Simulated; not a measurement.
BH₃O₃ and related structures: several calculations on one system

### Relaxation

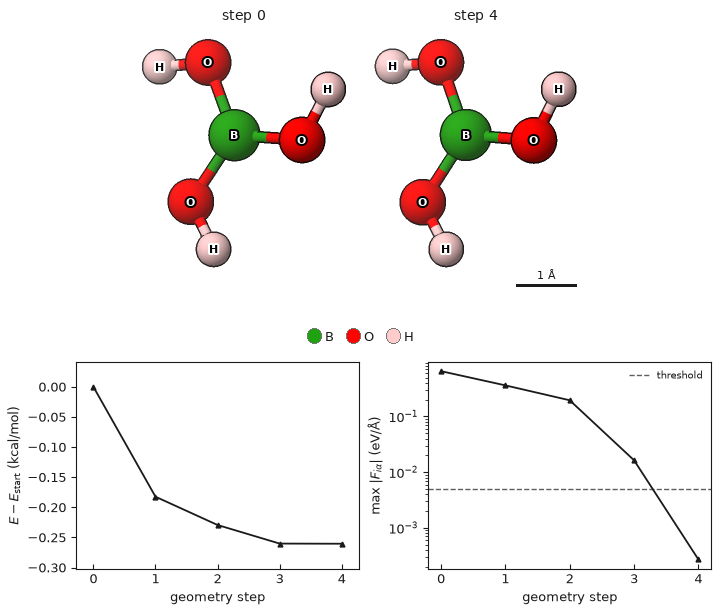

First and last geometry of a relaxation of BH₃O₃, with the history of the run. Style: ball-and-stick. Shown at a tilt.

It is one of the separated products of a reaction.

Level of theory: RKS PBE0-D4/def2-TZVP. (force threshold 0.005 eV/Å; at most 200 steps)

### Did the run converge, and what did it change?

It converged. An H atom moves most after the best rigid fit: 0.031 Å. By element the largest moves are H 0.031 Å, O 0.016 Å, B 0.012 Å. Among the contacts that change: B–O 1.380 → 1.366 Å. Bond angles that change, for instance: B–O–H 114.3° → 112.2°. Over 4 geometry steps the energy falls by 0.26 kcal/mol. Largest force component: 0.65 eV/Å at the start, 0.00027 eV/Å at the end.

### Relaxation

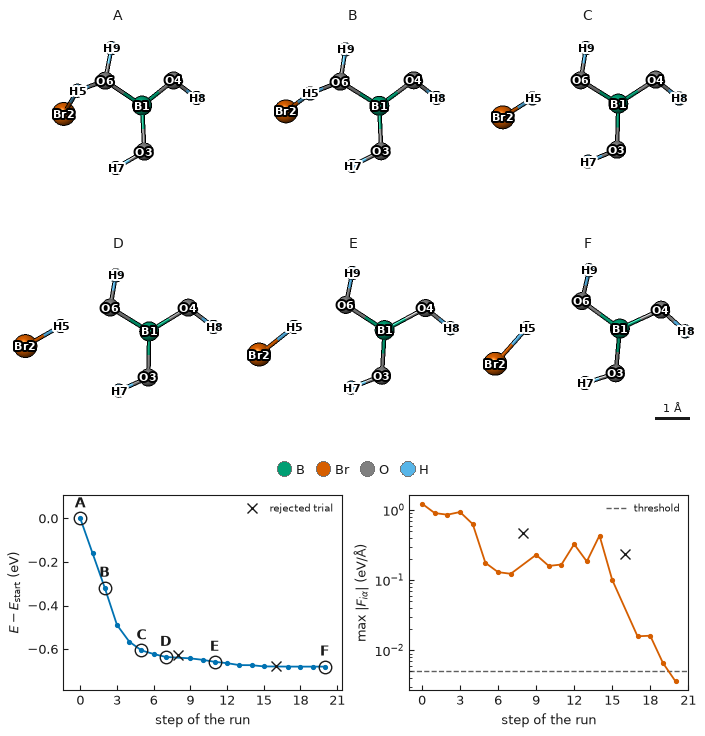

Frames of a relaxation of BH₄O₃Br (started from a transition state, displaced along its imaginary mode), marked on the history of the run. A ball-and-stick model, seen at a tilt.

These are results of RKS PBE0-D4/def2-TZVP, not measurements. (force threshold 0.005 eV/Å; at most 200 steps)

Question: Describe the path.

Answer: Over 18 accepted moves (20 points after the start) the energy falls by 0.681 eV. Largest force component: 1.2 eV/Å at the start, 0.0036 eV/Å at the end. The line search rejected the trial steps at points 8, 16 of the run, counted from 0. The atom that moves furthest after the best rigid fit is Br2 (1.67 Å). Largest moves by element: Br 1.67 Å, H 1.20 Å, O 0.86 Å, B 0.34 Å. Some distances before and after: B1–Br2 2.986 → 3.865 Å, H5–O6 1.284 → 1.842 Å, Br2–O6 2.853 → 3.227 Å, Br2–H5 1.647 → 1.445 Å. Among the angles between lasting bonds that change: O4–B1–O6 114.6° → 118.3°, B1–O3–H7 117.1° → 114.3°, B1–O6–H9 110.3° → 112.9°. Among other motions, groups turn about B1–O3 by about 30°. Cost: 33 s on 8 threads of Arm Neoverse V2 (shared host). From step 0 to 2: Br2 moves most (0.39 Å), energy −0.319 eV. From step 2 to 5: Br2 moves most (0.57 Å), energy −0.287 eV. From step 5 to 7: Br and H atoms move most (0.31 Å), energy −0.030 eV. From step 7 to 11: Br2 moves most (0.33 Å), energy −0.022 eV. From step 11 to 20: Br2 moves most (0.46 Å), energy −0.022 eV.

```tsv
step	E − E(0), eV	largest force component, eV/Å	note
0	0.0000	1.2316	
1	-0.1593	0.9038	
2	-0.3186	0.8569	
3	-0.4893	0.9354	
4	-0.5656	0.6296	
5	-0.6061	0.1765	
6	-0.6226	0.1300	
7	-0.6363	0.1232	
8	-0.6292	0.4628	rejected
9	-0.6427	0.2297	
10	-0.6493	0.1594	
11	-0.6587	0.1671	
12	-0.6646	0.3256	
13	-0.6736	0.1846	
14	-0.6739	0.4326	
15	-0.6795	0.1012	
16	-0.6793	0.2342	rejected
17	-0.6804	0.0158	
18	-0.6805	0.0161	
19	-0.6805	0.0066	
20	-0.6806	0.0036
```

### Reaction

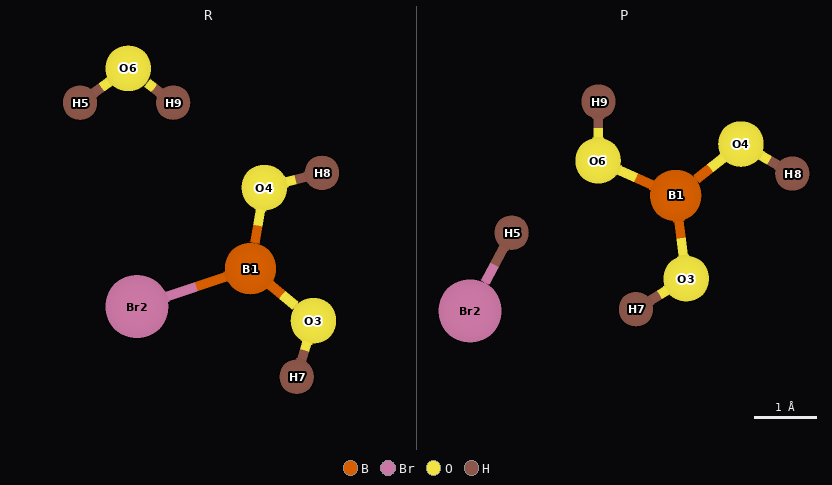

Reactant (R) and product (P) of one elementary step of BH₄O₃Br. A ball-and-stick model, seen at a tilt.

Stationary points at PBE0-D4/def2-TZVP, single-point energies with CCSD(T)/CBS (def2-TZVPP where no basis is named). The energies are electronic, without zero-point or thermal terms, and both ends are the minima reached downhill from the saddle, with any fragments still in contact. CCSD(T)/CBS stands for a frozen-core estimate: MP2 correlation extrapolated from def2-TZVPP and def2-QZVPP, CCSD(T) minus MP2 from the smaller set.

R:
```xyz
9

B    -0.3694    0.2731   -0.9558
Br    1.1481   -0.8166   -1.4556
O    -0.9109    1.1662   -1.8110
O    -0.8709    0.1042    0.2882
H     1.6900   -1.2788    1.9127
O     1.0469   -0.7832    2.4236
H    -0.4772    1.2066   -2.6663
H    -1.6129    0.6892    0.4744
H     0.3564   -0.5608    1.7897
```

P:
```xyz
9

B    -0.6412    0.2782    0.2037
Br    2.6498   -1.0302   -1.3429
O    -0.5504    0.5485   -1.1229
O    -1.7304    0.6587    0.9274
H     1.8248   -0.8900   -0.1647
O     0.3738   -0.3925    0.8546
H     0.2610    0.2349   -1.5371
H    -2.3827    1.1173    0.3931
H     0.1953   -0.5247    1.7888
```

Predict the saddle point between them and the barrier.

Counted by bonded pieces, R holds BH₂BrO₂ + H₂O and P holds BH₃O₃ + HBr. From R over the saddle to P, bonds form: B1–O6 (3.81 → 1.54 → 1.38 Å), Br2–H5 (3.44 → 1.95 → 1.45 Å). Bonds break: B1–Br2 (1.93 → 2.55 → 3.86 Å), H5–O6 (0.96 → 1.05 → 1.84 Å). The saddle has one imaginary mode, 281i cm⁻¹. With CCSD(T)/CBS the barrier is 12.6 kcal/mol from R and 25.0 kcal/mol from P, and P lies 12.4 kcal/mol below R.

Saddle geometry:

```xyz
9

B    -0.2949    0.2476   -0.0472
Br    0.8745   -1.7243   -1.1540
O    -0.2268    1.1903   -1.0140
O    -1.4375   -0.1111    0.5841
H     1.3292   -0.6748    0.4199
O     0.8775    0.1201    0.9382
H     0.5603    1.1332   -1.5617
H    -2.2231    0.0391    0.0532
H     0.5408   -0.2201    1.7814
```

The saddle point in the same view, with dashed sticks for the bonds that form or break:

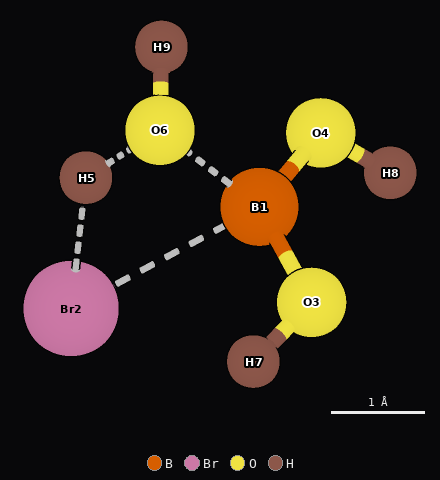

### Reaction

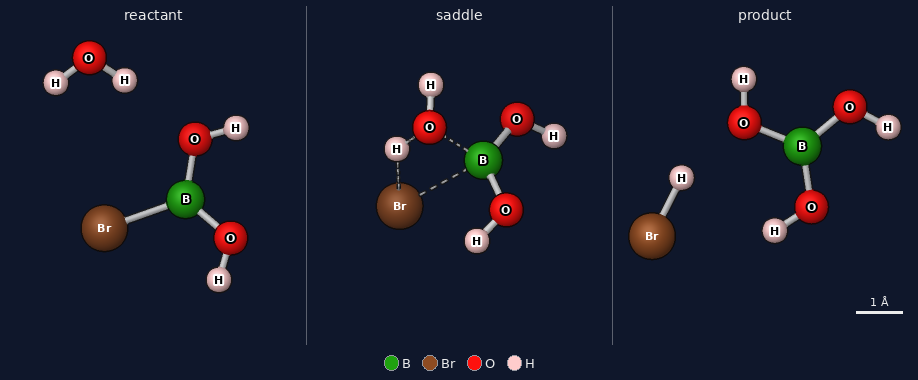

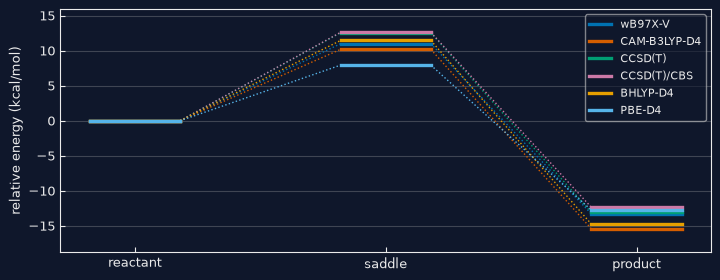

A reaction step of BH$_{4}$O$_{3}$Br, with its energy diagram. A ball-and-stick model, seen face on. Dashed sticks mark bonds that form or break.

Stationary points at PBE0-D4/def2-TZVP, single-point energies with wB97X-V, CAM-B3LYP-D4, CCSD(T), CCSD(T)/CBS, BHLYP-D4, PBE-D4 (def2-TZVPP where no basis is named). The energies are electronic, without zero-point or thermal terms, and both ends are the minima reached downhill from the saddle, with any fragments still in contact. CCSD(T)/CBS stands for a frozen-core estimate: MP2 correlation extrapolated from def2-TZVPP and def2-QZVPP, CCSD(T) minus MP2 from the smaller set.

Q: What happens, and what does it cost?

A: Counted by bonded pieces, the reactant holds BH₂BrO₂ + H₂O and the product holds BH₃O₃ + HBr. From the reactant over the saddle to the product, bonds form: B–O (3.81 → 1.54 → 1.38 Å), Br–H (3.44 → 1.95 → 1.45 Å). Bonds break: B–Br (1.93 → 2.55 → 3.86 Å), H–O (0.96 → 1.05 → 1.84 Å). The saddle has one imaginary mode, 281i cm⁻¹. With wB97X-V the barrier is 11.0 kcal/mol from the reactant and 24.3 kcal/mol from the product, and the product lies 13.3 kcal/mol below the reactant.

| level | barrier from the reactant (kcal/mol) | barrier from the product (kcal/mol) | the product less the reactant (kcal/mol) |
| --- | --- | --- | --- |
| wB97X-V | 11.0 | 24.3 | −13.3 |
| CAM-B3LYP-D4 | 10.2 | 25.6 | −15.4 |
| CCSD(T) | 12.6 | 25.6 | −13.1 |
| CCSD(T)/CBS | 12.6 | 25.0 | −12.4 |
| BHLYP-D4 | 11.5 | 26.2 | −14.7 |
| PBE-D4 | 7.9 | 20.7 | −12.7 |

Against CCSD(T)/CBS, CCSD(T) comes closest on the barrier from the reactant (−0.1 kcal/mol) and PBE-D4 misses most (−4.7 kcal/mol).
